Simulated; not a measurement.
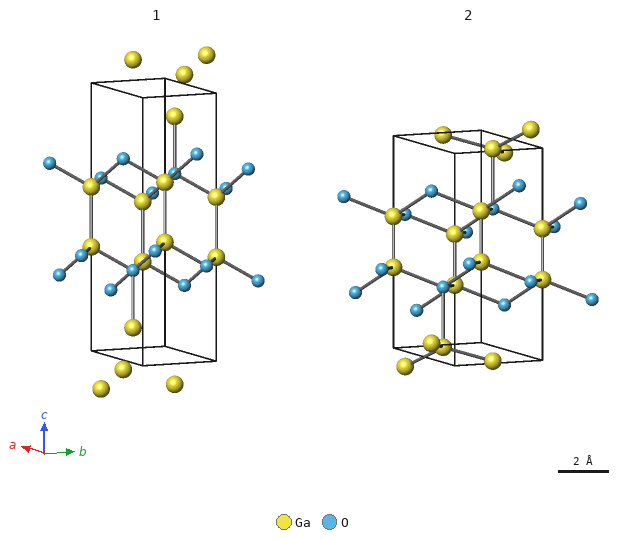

Two geometries of solid Ga₂O (a generated structure, set up in P-3m1) (coarse preliminary run), drawn at one scale. One is the start of a relaxation, the other its converged end. The picture is a ball-and-stick view of the cell of the calculation, seen from a free direction.

Computed with DFT PBEsol, scalar-relativistic, plane waves, PAW. Set-up: plane-wave cutoff 420 eV; k-point mesh 6 × 6 × 2; occupations gaussian; smearing width 0.1 eV; no spin polarisation; cell and atoms relaxed; force threshold 0.05 eV/Å; at most 80 steps.

**Which of the two is the end point?**

Structure 1 is the relaxed one. The largest moves relative to the cell, 0.86 Å, are those of Ga atoms. By element the largest moves are Ga 0.86 Å, O 0.08 Å. Cell: a = b 3.627 → 3.044 Å (−16.1 %), c 8.884 → 11.216 Å (+26.2 %). Volume −11.1 %. Near-neighbour distances that change, for instance: Ga–Ga 2.134 → 2.837 Å, Ga–Ga 2.132 → 2.513 Å, Ga–O 2.195 → 1.949 Å, Ga–O 2.514 → 2.395 Å. Near contacts open: Ga–Ga (2.13 → 2.84 Å). Bond angles that change, for instance: Ga–O–Ga 111.4° → 102.7°, O–Ga–O 111.4° → 102.7°, Ga–Ga–O 107.4° → 115.6°. The space group stays P-3m1 (No. 164). The energy falls by 4.347 eV per cell of the calculation in 13 accepted moves (16 points after the start). The largest force component goes from 4.9 to 0.021 eV/Å. The pressure goes from 4.65 to 0.11 GPa. The line search rejected the trial step at point 9 of the run, counted from 0. The SCF was repeated twice at an unchanged geometry on a basis and grid sized afresh for the cell, which shifted the energy by 0.178 eV per cell of the calculation at most.

Limits of the set-up: without a dispersion correction the spacing of layers or molecules that only dispersion holds together is unreliable.

A run of the PBEsol cell relaxation behind this (6 atoms in its input) took 18 s (wall time) on 2 threads of Intel Xeon 6975P-C (Granite Rapids), with a peak memory of 0.47 GiB. Command: `dft run input.yaml --threads 2 --pin off --max-ram 7168MiB --backend cpu --events-out ev --progress --plain --runs-dir out`. The host was shared with other jobs. The program was a development build.
